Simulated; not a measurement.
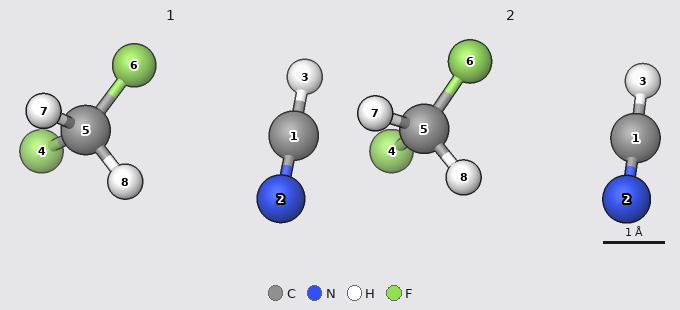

Two geometries of C2H3F2N, drawn at one scale. One is the start of a relaxation, the other its converged end. Style: ball-and-stick. Shown at a tilt.

All numbers below come from RKS PBE0-D4/def2-TZVP. Settings: force threshold 0.005 eV/Å; at most 200 steps.

Question: Which geometry has the lower energy?

Answer: Structure 2 is the relaxed one. F6 moves most after the best rigid fit: 0.18 Å. Largest moves by element: F 0.18 Å, H 0.17 Å, N 0.09 Å, C 0.07 Å. Near-neighbour distances that change, for instance: C5–H7 1.115 → 1.093 Å, C1–N2 1.167 → 1.146 Å, C5–H8 1.113 → 1.092 Å, C1–H3 1.087 → 1.069 Å. After 16 geometry steps the energy has fallen by 6.02 kJ/mol. The largest force component goes from 1.9 to 0.00068 eV/Å.

Limits of the set-up: the start holds two separate molecules, 2.6 Å apart at their closest, whose relative position is a soft coordinate.

The PBE0-D4/def2-TZVP relaxation behind this (8 atoms in its input) needed 17 s on 4 threads of Intel Xeon 6975P-C. Launch command: `dft run in.yaml --threads 4 --pin off --events-out ev --progress --plain --max-ram 9574MiB`. The host was shared, so the time is rough. The program was a development build.
